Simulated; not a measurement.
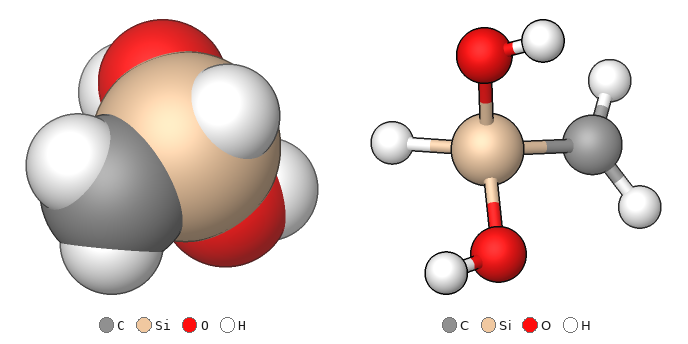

Both panels show the same species.

State: neutral, doublet. Computed geometry: PBE0-D4/def2-TZVP optimisation.

What is the molecular formula?

CH5O2Si, 9 atoms: 1 carbon, 5 hydrogen, 2 oxygen and 1 silicon.

What is its SMILES?

[CH2][SiH](O)O

How many bonds of each kind are drawn?

2 O–Si, 2 C–H, 2 O–H, 1 C–Si, 1 Si–H.

Name functional groups in it.

Among them: Si–H bond, Si–O bond.

Does it have rings?

It has no ring.

More results for the same structure follow; atom numbers are the same in all pictures, views and colours differ.

Electronic properties

Properties computed with UHF-CCSD(T), frozen core/def2-SVP.

Give the ⟨S²⟩ of the determinant at this level.

0.759.

Give the T1 diagnostic at this level.

0.011.

Vibrations

Harmonic vibrations computed with UKS PBE0-D4/def2-TZVP at a stationary point of the same level.

How many vibrational modes are there, and where do they lie?

21 modes: 126, 221, 258, 271, 329, 374, 596, 690, 741, 786, 808, 847, 905, 924, 958, 1390, 2226, 3147, 3244, 3913, 3925 cm⁻¹.

Dipole moment

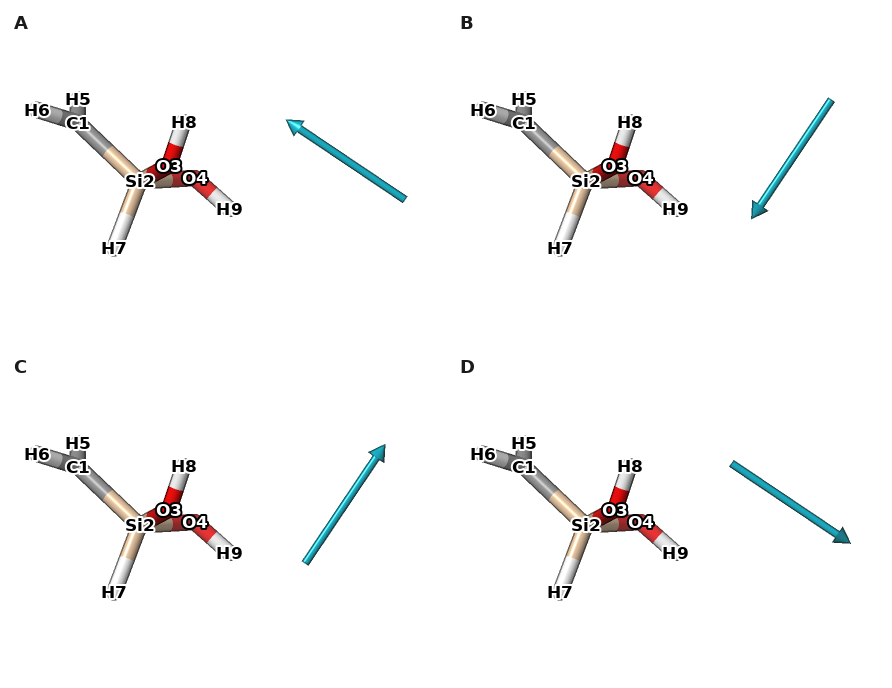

The same molecule four times, each with an arrow. Method: UKS PBE-D4/def2-TZVPP.

Which arrow points along the dipole moment, from the negative to the positive end?

C. The dipole moment is 0.87 D; it points from the side of H7 to the side of H8 (the outermost atoms at the two ends).

Wall times with 9 atoms in the input: PBE-D4/def2-TZVPP single point, 2.6 s; CCSD(T)/def2-SVP single point, 6 s; PBE0-D4/def2-TZVP relaxation, 32 s; PBE0-D4/def2-TZVP vibrational analysis, 87 s. They ran on 4 threads of AMD EPYC 7R43. Launch command: `dft run in.yaml --threads 4 --pin off --events-out ev --progress --plain --max-ram 10444MiB`. This isn't a like-for-like benchmark. The hosts were shared, so the times are rough. The program was a development build.
